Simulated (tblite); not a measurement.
**Geometry relaxation, with input and output: C₃H₁₂O₂Si₂**

C₃H₁₂O₂Si₂, computed with GFN2-xTB geometry optimisation, gas phase (tblite 0.8.0).

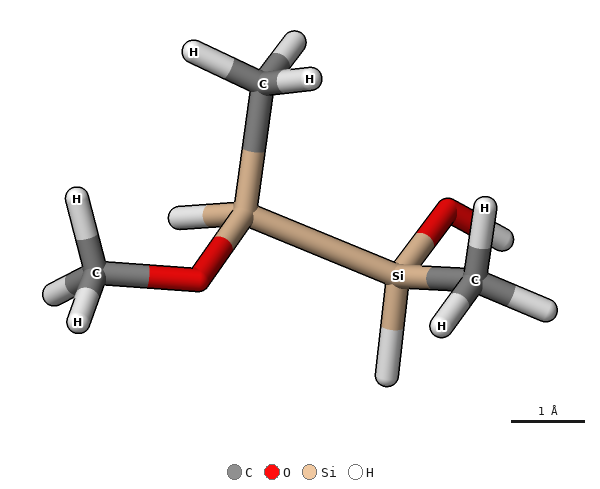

The starting structure (stick view, seen at a tilt). Bond lengths as drawn: C–H 1.08 to 1.10 Å, C–O 1.43 Å, C–Si 1.86 to 1.87 Å, H–O 0.98 Å, H–Si 1.47 to 1.48 Å, O–Si 1.66 to 1.67 Å and Si–Si 2.36 Å.

The input:
```
{"job": {"xc": "GFN2-xTB", "basis": "xTB", "kind": "relax"}, "charge": 0, "multiplicity": 1}
C      2.804500    -0.968400    -0.781400
O      1.387000    -0.967900    -0.580700
Si     0.729600     0.227800     0.376600
C      0.575600     1.853100    -0.532200
Si    -1.439100    -0.417400     1.055900
C     -2.436300    -0.787100    -0.471600
O     -2.136700     0.770000     1.986900
H      3.122200    -0.049200    -1.293300
H      3.053600    -1.823000    -1.415100
H      3.334600    -1.077200     0.169400
H      1.575600     0.404700     1.573400
H      0.129600     2.614200     0.115100
H      1.555200     2.205600    -0.831400
H     -0.042200     1.749500    -1.421400
H     -1.362500    -1.627300     1.891600
H     -2.526300     0.096300    -1.098800
H     -3.441400    -1.106300    -0.199700
H     -1.974600    -1.591200    -1.060100
H     -2.918100     0.503100     2.509300
```

The first line tells a small driver script what to run in tblite; the rest is the geometry in Å.

Hardware: 1 CPU thread, shared host.

Launch command:
```bash
OMP_NUM_THREADS=1 python <driver script> task.json out
```

The program's output:
```
step      E/eV     max force
  0    -658.36946    1.629
  1    -658.47112    0.788
  2    -658.51279    0.423
  3    -658.52846    0.465
  4    -658.54901    0.453
  5    -658.56647    0.381
  6    -658.58841    0.448
  7    -658.61028    0.351
  8    -658.63028    0.330
  9    -658.64517    0.277
 10    -658.65516    0.271
 11    -658.66365    0.267
 12    -658.67437    0.268
 13    -658.68595    0.280
 14    -658.69495    0.186
 15    -658.69988    0.168
 16    -658.70309    0.157
 17    -658.70677    0.140
 18    -658.71049    0.145
 19    -658.71322    0.131
 20    -658.71513    0.123
 21    -658.71700    0.114
 22    -658.71909    0.114
 23    -658.72094    0.105
 24    -658.72197    0.058
 25    -658.72254    0.062
 26    -658.72317    0.070
 27    -658.72411    0.102
 28    -658.72528    0.121
 29    -658.72633    0.089
 30    -658.72709    0.072
 31    -658.72770    0.068
 32    -658.72832    0.065
 33    -658.72888    0.055
 34    -658.72923    0.036
 35    -658.72923    0.036
 36    -658.72939    0.032
 37    -658.73002    0.037
 38    -658.73016    0.039
 39    -658.73051    0.037
 40    -658.73081    0.044
 41    -658.73120    0.045
 42    -658.73148    0.042
 43    -658.73168    0.028
 44    -658.73187    0.033
 45    -658.73212    0.046
 46    -658.73240    0.041
 47    -658.73265    0.042
 48    -658.73285    0.033
 49    -658.73304    0.035
 50    -658.73324    0.037
 51    -658.73346    0.037
 52    -658.73369    0.036
 53    -658.73395    0.039
 54    -658.73425    0.052
 55    -658.73461    0.059
 56    -658.73498    0.044
 57    -658.73531    0.046
 58    -658.73561    0.047
 59    -658.73587    0.045
 60    -658.73610    0.042
 61    -658.73633    0.038
 62    -658.73658    0.050
 63    -658.73682    0.044
 64    -658.73703    0.038
 65    -658.73719    0.029
 66    -658.73734    0.036
 67    -658.73749    0.032
 68    -658.73763    0.037
 69    -658.73777    0.028
 70    -658.73791    0.037
 71    -658.73808    0.046
 72    -658.73824    0.034
 73    -658.73835    0.025
 74    -658.73841    0.015
 75    -658.73846    0.019
 76    -658.73851    0.021
 77    -658.73857    0.020
 78    -658.73862    0.019
 79    -658.73866    0.017
 80    -658.73869    0.014
 81    -658.73874    0.019
 82    -658.73879    0.018
 83    -658.73884    0.019
 84    -658.73890    0.019
 85    -658.73896    0.021
 86    -658.73904    0.024
 87    -658.73915    0.033
 88    -658.73927    0.038
 89    -658.73938    0.035
 90    -658.73945    0.020
 91    -658.73949    0.011
 92    -658.73952    0.014
 93    -658.73956    0.015
 94    -658.73960    0.021
 95    -658.73964    0.017
 96    -658.73968    0.017
 97    -658.73972    0.016
 98    -658.73975    0.016
 99    -658.73979    0.015
100    -658.73981    0.013
101    -658.73984    0.014
102    -658.73988    0.027
103    -658.73995    0.040
104    -658.74003    0.038
105    -658.74010    0.021
106    -658.74014    0.019
107    -658.74017    0.018
108    -658.74023    0.031
109    -658.74029    0.032
110    -658.74033    0.018
111    -658.74035    0.010
112    -658.74036    0.009
113    -658.74037    0.009
114    -658.74040    0.006
115    -658.74041    0.006
116    -658.74041    0.007
117    -658.74042    0.006
118    -658.74043    0.006
119    -658.74043    0.005
120    -658.74043    0.005
121    -658.74044    0.005
122    -658.74044    0.005
123    -658.74045    0.007
124    -658.74046    0.009
125    -658.74047    0.008
126    -658.74048    0.006
127    -658.74048    0.004
128    -658.74049    0.005
129    -658.74049    0.005
130    -658.74049    0.006
131    -658.74050    0.006
132    -658.74050    0.005
133    -658.74051    0.006
134    -658.74051    0.005
135    -658.74052    0.004
136    -658.74052    0.005
137    -658.74053    0.005
138    -658.74053    0.005
139    -658.74053    0.005
140    -658.74054    0.004
141    -658.74054    0.004
142    -658.74054    0.003
```

Trajectory as extended XYZ (Å, eV, eV/Å), 12 frames, from step=0 to step=142:
```
19
Properties=species:S:1:pos:R:3:forces:R:3 step=0 energy=-658.36946
C     2.8045   -0.9684   -0.7814   -0.6250  -0.1660  -0.2560
O     1.3870   -0.9679   -0.5807    0.8240   0.6700   0.5330
Si    0.7296    0.2278    0.3766   -1.0600  -1.0590   0.6400
C     0.5756    1.8531   -0.5322    0.0820   0.6140  -0.0730
Si   -1.4391   -0.4174    1.0559    1.3690   0.3670   0.5270
C    -2.4363   -0.7871   -0.4716   -0.5220  -0.4250  -0.5370
O    -2.1367    0.7700    1.9869   -0.4190  -0.7980   0.1110
H     3.1222   -0.0492   -1.2933   -0.0570  -0.2100   0.2170
H     3.0536   -1.8230   -1.4151   -0.1070   0.0500   0.0290
H     3.3346   -1.0772    0.1694   -0.1220   0.1360  -0.1110
H     1.5756    0.4047    1.5734    0.1870   0.0400  -0.1160
H     0.1296    2.6142    0.1151    0.0880  -0.1810  -0.2450
H     1.5552    2.2056   -0.8314    0.0700   0.2680  -0.2000
H    -0.0422    1.7495   -1.4214    0.0500   0.1020   0.0170
H    -1.3625   -1.6273    1.8916   -0.1900  -0.0500   0.0710
H    -2.5263    0.0963   -1.0988   -0.0380  -0.0990  -0.0790
H    -3.4414   -1.1063   -0.1997   -0.0610  -0.0320  -0.2190
H    -1.9746   -1.5912   -1.0601   -0.2050   0.3700   0.1900
H    -2.9181    0.5031    2.5093    0.7360   0.4040  -0.4990
19
Properties=species:S:1:pos:R:3:forces:R:3 step=12 energy=-658.67437
C     2.7523   -0.9623   -0.7570   -0.0540  -0.0630  -0.0640
O     1.3981   -0.9035   -0.4312   -0.0380  -0.0140   0.0940
Si    0.7051    0.2659    0.4820    0.0510   0.2570   0.0560
C     0.6055    1.9085   -0.5246    0.0170  -0.0490   0.0730
Si   -1.3638   -0.5554    1.0476   -0.0990  -0.0840  -0.1040
C    -2.4849   -0.8408   -0.4890    0.0370  -0.0210   0.0500
O    -1.9625    0.6759    1.9523    0.0280  -0.0320   0.0070
H     3.0782   -0.0677   -1.2890   -0.0370   0.0590  -0.0190
H     2.8958   -1.8275   -1.3976    0.0840  -0.1220  -0.0860
H     3.3648   -1.0717    0.1403   -0.0180   0.0070   0.0270
H     1.6568    0.4969    1.6064   -0.1580   0.0870  -0.0700
H     0.1429    2.6926    0.0750    0.0510  -0.0860  -0.1330
H     1.5795    2.2773   -0.8571   -0.1290  -0.0810   0.0960
H    -0.0054    1.7668   -1.4205    0.0800   0.0460   0.1600
H    -1.4508   -1.7566    1.9215    0.0120   0.0740  -0.2020
H    -2.5584    0.0735   -1.0827    0.0560  -0.1430   0.0780
H    -3.5083   -1.1422   -0.2533    0.1940  -0.0050   0.0500
H    -2.0480   -1.6132   -1.1220   -0.1200   0.1180   0.0420
H    -2.8067    0.5926    2.3914    0.0420   0.0540  -0.0550
19
Properties=species:S:1:pos:R:3:forces:R:3 step=25 energy=-658.72254
C     2.7209   -0.9781   -0.7573    0.0060  -0.0010  -0.0140
O     1.3937   -0.9112   -0.3380    0.0230   0.0020   0.0500
Si    0.7106    0.3010    0.5214   -0.0010   0.0070  -0.0020
C     0.6170    1.9159   -0.5033    0.0170   0.0130  -0.0100
Si   -1.3331   -0.5866    1.0160   -0.0010   0.0220  -0.0110
C    -2.4764   -0.8558   -0.4886   -0.0300  -0.0070   0.0080
O    -1.8869    0.6469    1.9388    0.0020  -0.0040   0.0360
H     3.0059   -0.0822   -1.3131   -0.0060  -0.0010   0.0000
H     2.8349   -1.8490   -1.4032    0.0060  -0.0180   0.0110
H     3.3825   -1.0772    0.1075    0.0150   0.0010  -0.0500
H     1.5937    0.6374    1.6613    0.0020  -0.0110   0.0160
H     0.1519    2.7136    0.0665   -0.0170   0.0060   0.0180
H     1.5970    2.2699   -0.8143    0.0410   0.0110  -0.0090
H     0.0240    1.7745   -1.4042    0.0020  -0.0110  -0.0150
H    -1.4388   -1.8345    1.8033    0.0240   0.0330  -0.0070
H    -2.5827    0.0510   -1.0785    0.0180   0.0180   0.0070
H    -3.4745   -1.1608   -0.1864   -0.0530  -0.0320  -0.0080
H    -2.0838   -1.6256   -1.1441   -0.0020  -0.0120  -0.0110
H    -2.7657    0.6601    2.3087   -0.0450  -0.0170  -0.0080
19
Properties=species:S:1:pos:R:3:forces:R:3 step=38 energy=-658.73016
C     2.7220   -0.9842   -0.7633   -0.0040   0.0060   0.0110
O     1.4169   -0.9173   -0.2783   -0.0090  -0.0060  -0.0170
Si    0.7168    0.3148    0.5359    0.0200  -0.0070   0.0220
C     0.6369    1.9209   -0.5048    0.0070   0.0020   0.0040
Si   -1.3333   -0.5757    1.0081   -0.0100  -0.0030   0.0040
C    -2.4934   -0.8566   -0.4856    0.0010   0.0000   0.0050
O    -1.9005    0.6325    1.9582   -0.0330  -0.0140  -0.0150
H     2.9755   -0.0913   -1.3384   -0.0070  -0.0120  -0.0230
H     2.8093   -1.8638   -1.4029   -0.0140   0.0190   0.0040
H     3.4276   -1.0735    0.0658    0.0210   0.0050   0.0030
H     1.5726    0.6650    1.6934   -0.0010   0.0040  -0.0040
H     0.1582    2.7138    0.0623    0.0020   0.0080  -0.0240
H     1.6191    2.2820   -0.8038    0.0040  -0.0080   0.0090
H     0.0546    1.7740   -1.4126    0.0200   0.0000   0.0030
H    -1.3998   -1.8346    1.7798   -0.0060   0.0140   0.0060
H    -2.6065    0.0498   -1.0766    0.0040  -0.0140   0.0110
H    -3.4900   -1.1710   -0.1817    0.0190   0.0020   0.0040
H    -2.0964   -1.6260   -1.1410   -0.0170   0.0220   0.0010
H    -2.7994    0.6504    2.2781    0.0020  -0.0200  -0.0030
19
Properties=species:S:1:pos:R:3:forces:R:3 step=51 energy=-658.73346
C     2.7147   -0.9754   -0.7720    0.0020  -0.0010   0.0080
O     1.4158   -0.9083   -0.2707   -0.0010  -0.0090  -0.0020
Si    0.7199    0.3214    0.5519   -0.0050  -0.0050  -0.0270
C     0.6570    1.9183   -0.5048    0.0070  -0.0090   0.0090
Si   -1.3339   -0.5733    1.0125    0.0230  -0.0050   0.0120
C    -2.4914   -0.8575   -0.4801   -0.0130   0.0070  -0.0120
O    -1.9361    0.6286    1.9490    0.0000   0.0000   0.0110
H     2.9576   -0.0937   -1.3695   -0.0310  -0.0090  -0.0030
H     2.7964   -1.8661   -1.3964   -0.0040   0.0070   0.0010
H     3.4339   -1.0460    0.0476    0.0090   0.0060   0.0000
H     1.5811    0.6689    1.7052   -0.0080   0.0050   0.0100
H     0.1655    2.7214    0.0361    0.0020   0.0030  -0.0150
H     1.6481    2.2714   -0.7836   -0.0030   0.0050   0.0040
H     0.0988    1.7562   -1.4253    0.0180   0.0060   0.0080
H    -1.4050   -1.8224    1.7975    0.0150  -0.0210   0.0010
H    -2.6087    0.0559   -1.0571   -0.0070   0.0220  -0.0290
H    -3.4853   -1.1728   -0.1721   -0.0220  -0.0110   0.0190
H    -2.1058   -1.6181   -1.1499    0.0310  -0.0090  -0.0020
H    -2.8325    0.6009    2.2742   -0.0120   0.0160   0.0070
19
Properties=species:S:1:pos:R:3:forces:R:3 step=64 energy=-658.73703
C     2.6883   -0.9649   -0.7831    0.0090   0.0010  -0.0010
O     1.4081   -0.9190   -0.2329    0.0020   0.0150  -0.0220
Si    0.7129    0.3283    0.5646    0.0080  -0.0030   0.0250
C     0.7004    1.9131   -0.5093   -0.0010   0.0110  -0.0090
Si   -1.3393   -0.5661    1.0235   -0.0350  -0.0070  -0.0130
C    -2.4923   -0.8528   -0.4742   -0.0030  -0.0050  -0.0080
O    -1.9724    0.6062    1.9775    0.0160   0.0110  -0.0040
H     2.8755   -0.1002   -1.4233   -0.0220   0.0060  -0.0040
H     2.7771   -1.8742   -1.3788   -0.0170  -0.0100   0.0120
H     3.4429   -0.9792    0.0066    0.0050   0.0010   0.0100
H     1.5575    0.6765    1.7299    0.0070   0.0120   0.0050
H     0.1794    2.7241   -0.0103   -0.0060  -0.0010   0.0100
H     1.7048    2.2653   -0.7360    0.0090  -0.0010   0.0020
H     0.1961    1.7396   -1.4578    0.0030  -0.0040  -0.0130
H    -1.3744   -1.8282    1.7889   -0.0100  -0.0260   0.0060
H    -2.6268    0.0607   -1.0496    0.0030  -0.0100   0.0090
H    -3.4805   -1.1907   -0.1679    0.0120   0.0010  -0.0050
H    -2.0866   -1.6030   -1.1452   -0.0020   0.0060   0.0010
H    -2.8804    0.5738    2.2699    0.0220   0.0020  -0.0020
19
Properties=species:S:1:pos:R:3:forces:R:3 step=77 energy=-658.73857
C     2.6709   -0.9580   -0.7874    0.0040  -0.0050  -0.0030
O     1.4005   -0.9159   -0.2170   -0.0020   0.0050  -0.0010
Si    0.7087    0.3339    0.5783   -0.0090   0.0020   0.0000
C     0.7167    1.9124   -0.5080   -0.0010  -0.0070   0.0070
Si   -1.3419   -0.5752    1.0242    0.0120  -0.0010   0.0140
C    -2.4910   -0.8572   -0.4763    0.0000   0.0010   0.0010
O    -1.9640    0.6005    1.9806    0.0010   0.0000  -0.0010
H     2.8311   -0.1089   -1.4552   -0.0090   0.0050  -0.0050
H     2.7592   -1.8829   -1.3579    0.0100  -0.0160  -0.0010
H     3.4396   -0.9387   -0.0116    0.0090   0.0010   0.0040
H     1.5506    0.6932    1.7434   -0.0030  -0.0060  -0.0010
H     0.1792    2.7261   -0.0309   -0.0040  -0.0050  -0.0030
H     1.7281    2.2636   -0.7047   -0.0070   0.0060  -0.0010
H     0.2438    1.7288   -1.4710    0.0020   0.0030   0.0040
H    -1.3834   -1.8456    1.7806   -0.0040   0.0190  -0.0050
H    -2.6329    0.0602   -1.0423    0.0030   0.0060  -0.0080
H    -3.4760   -1.2062   -0.1746   -0.0070  -0.0080   0.0010
H    -2.0779   -1.5977   -1.1531    0.0010   0.0000  -0.0090
H    -2.8712    0.5767    2.2755    0.0020  -0.0010   0.0060
19
Properties=species:S:1:pos:R:3:forces:R:3 step=90 energy=-658.73945
C     2.6684   -0.9607   -0.7925    0.0040  -0.0010  -0.0030
O     1.4035   -0.9225   -0.2088    0.0070   0.0070  -0.0060
Si    0.7093    0.3295    0.5813    0.0090  -0.0030   0.0020
C     0.7173    1.9099   -0.5027   -0.0020  -0.0040   0.0060
Si   -1.3454   -0.5709    1.0213   -0.0030   0.0100  -0.0090
C    -2.4883   -0.8549   -0.4854    0.0000   0.0010   0.0070
O    -1.9575    0.6116    1.9755   -0.0030   0.0040   0.0010
H     2.8012   -0.1331   -1.4927   -0.0030   0.0010  -0.0040
H     2.7695   -1.9041   -1.3301    0.0030  -0.0070   0.0020
H     3.4476   -0.8972   -0.0293   -0.0050   0.0030   0.0060
H     1.5444    0.6826    1.7541   -0.0030   0.0020  -0.0200
H     0.1549    2.7118   -0.0346    0.0010   0.0000   0.0010
H     1.7256    2.2806   -0.6786   -0.0050  -0.0010   0.0060
H     0.2670    1.7223   -1.4759    0.0020  -0.0070   0.0070
H    -1.4009   -1.8335    1.7864    0.0030  -0.0120   0.0000
H    -2.6407    0.0649   -1.0457    0.0030  -0.0060   0.0090
H    -3.4692   -1.2197   -0.1875    0.0020   0.0020  -0.0090
H    -2.0645   -1.5849   -1.1678   -0.0020   0.0080   0.0090
H    -2.8520    0.5776    2.3056   -0.0050   0.0020  -0.0050
19
Properties=species:S:1:pos:R:3:forces:R:3 step=103 energy=-658.73995
C     2.6691   -0.9629   -0.7974    0.0080   0.0050  -0.0020
O     1.4030   -0.9252   -0.2158    0.0080  -0.0060   0.0010
Si    0.7109    0.3229    0.5827   -0.0020   0.0030  -0.0120
C     0.7138    1.9056   -0.4961   -0.0010   0.0100  -0.0070
Si   -1.3485   -0.5679    1.0228    0.0110  -0.0170   0.0340
C    -2.4874   -0.8501   -0.4854    0.0010   0.0020  -0.0010
O    -1.9588    0.6165    1.9764    0.0010  -0.0070  -0.0020
H     2.7903   -0.1532   -1.5206   -0.0040  -0.0020  -0.0010
H     2.7856   -1.9197   -1.3085   -0.0100   0.0050   0.0110
H     3.4470   -0.8663   -0.0361   -0.0080   0.0010   0.0020
H     1.5531    0.6784    1.7485    0.0010  -0.0100   0.0000
H     0.1364    2.7004   -0.0339    0.0000  -0.0020   0.0020
H     1.7199    2.2883   -0.6582   -0.0040   0.0010  -0.0010
H     0.2779    1.7145   -1.4750    0.0010  -0.0020   0.0030
H    -1.4047   -1.8331    1.7869   -0.0010   0.0150  -0.0090
H    -2.6425    0.0723   -1.0397   -0.0010   0.0080  -0.0070
H    -3.4676   -1.2234   -0.1972   -0.0030  -0.0010   0.0080
H    -2.0544   -1.5723   -1.1695   -0.0010  -0.0020  -0.0090
H    -2.8527    0.5844    2.3086    0.0020   0.0000  -0.0100
19
Properties=species:S:1:pos:R:3:forces:R:3 step=116 energy=-658.74041
C     2.6689   -0.9648   -0.8001    0.0000   0.0000   0.0000
O     1.4005   -0.9297   -0.2237    0.0020   0.0030   0.0040
Si    0.7134    0.3172    0.5807   -0.0010   0.0010   0.0020
C     0.7084    1.9047   -0.4917    0.0000   0.0000  -0.0010
Si   -1.3448   -0.5719    1.0279    0.0000   0.0010  -0.0010
C    -2.4826   -0.8432   -0.4838   -0.0010   0.0000   0.0010
O    -1.9543    0.6141    1.9797    0.0000   0.0020   0.0000
H     2.7774   -0.1772   -1.5493   -0.0010  -0.0050  -0.0050
H     2.8013   -1.9363   -1.2775    0.0040   0.0020  -0.0010
H     3.4424   -0.8288   -0.0406   -0.0010  -0.0020   0.0010
H     1.5652    0.6615    1.7427   -0.0020   0.0020   0.0010
H     0.1150    2.6895   -0.0328    0.0010   0.0000   0.0030
H     1.7104    2.3019   -0.6425    0.0010   0.0000  -0.0010
H     0.2852    1.7104   -1.4755   -0.0020  -0.0010  -0.0010
H    -1.4100   -1.8363    1.7896    0.0030  -0.0040   0.0010
H    -2.6404    0.0845   -1.0289    0.0010  -0.0010  -0.0010
H    -3.4617   -1.2218   -0.1981   -0.0010   0.0000   0.0010
H    -2.0483   -1.5575   -1.1758   -0.0040   0.0010  -0.0020
H    -2.8555    0.5929    2.2922    0.0000  -0.0010  -0.0010
19
Properties=species:S:1:pos:R:3:forces:R:3 step=129 energy=-658.74049
C     2.6703   -0.9664   -0.8006    0.0000   0.0010   0.0010
O     1.4032   -0.9302   -0.2216    0.0000   0.0000   0.0020
Si    0.7145    0.3166    0.5814   -0.0020   0.0030  -0.0030
C     0.7073    1.9047   -0.4900   -0.0010   0.0000   0.0000
Si   -1.3433   -0.5737    1.0264   -0.0010   0.0000   0.0010
C    -2.4836   -0.8414   -0.4842   -0.0010   0.0000   0.0010
O    -1.9527    0.6126    1.9780    0.0010  -0.0010   0.0010
H     2.7732   -0.1876   -1.5596    0.0000   0.0000  -0.0030
H     2.8065   -1.9427   -1.2670    0.0010  -0.0020  -0.0010
H     3.4447   -0.8182   -0.0446    0.0030   0.0010   0.0020
H     1.5623    0.6635    1.7454    0.0040  -0.0010   0.0010
H     0.1126    2.6872   -0.0287    0.0020   0.0010  -0.0020
H     1.7084    2.3045   -0.6412   -0.0020  -0.0030   0.0000
H     0.2834    1.7106   -1.4736   -0.0010   0.0020   0.0020
H    -1.4056   -1.8387    1.7879   -0.0030   0.0010  -0.0030
H    -2.6404    0.0880   -1.0269    0.0000  -0.0010  -0.0010
H    -3.4628   -1.2185   -0.1970   -0.0010   0.0000   0.0000
H    -2.0527   -1.5549   -1.1792   -0.0010   0.0000   0.0020
H    -2.8550    0.5936    2.2876    0.0000  -0.0020   0.0000
19
Properties=species:S:1:pos:R:3:forces:R:3 step=142 energy=-658.74054
C     2.6729   -0.9671   -0.7997   -0.0010   0.0010   0.0010
O     1.4071   -0.9298   -0.2178   -0.0010   0.0000  -0.0030
Si    0.7155    0.3174    0.5820    0.0020  -0.0020   0.0010
C     0.7066    1.9055   -0.4893    0.0000  -0.0010  -0.0010
Si   -1.3429   -0.5745    1.0246    0.0010   0.0010  -0.0010
C    -2.4860   -0.8395   -0.4845   -0.0010  -0.0010  -0.0010
O    -1.9520    0.6093    1.9795    0.0000   0.0000   0.0010
H     2.7711   -0.1955   -1.5667   -0.0020   0.0000  -0.0010
H     2.8112   -1.9475   -1.2572    0.0000   0.0010   0.0010
H     3.4494   -0.8090   -0.0477   -0.0010   0.0010   0.0030
H     1.5633    0.6659    1.7459   -0.0020  -0.0010  -0.0020
H     0.1156    2.6895   -0.0259    0.0000   0.0000   0.0010
H     1.7079    2.3030   -0.6442    0.0020  -0.0010  -0.0010
H     0.2786    1.7130   -1.4714   -0.0020  -0.0010  -0.0010
H    -1.4066   -1.8420    1.7819    0.0000   0.0010  -0.0010
H    -2.6420    0.0892   -1.0284    0.0020   0.0020   0.0010
H    -3.4656   -1.2138   -0.1951   -0.0010   0.0000   0.0010
H    -2.0584   -1.5551   -1.1792    0.0000  -0.0020  -0.0010
H    -2.8554    0.5903    2.2858    0.0000  -0.0010   0.0020
```

Results in brief:

- outcome: converged
- total energy: −658.7405 eV
- wall time: 1.1 s
- peak memory: 0.22 GiB

Hardware used: one thread of Arm Neoverse V1. The machine was shared with other jobs.
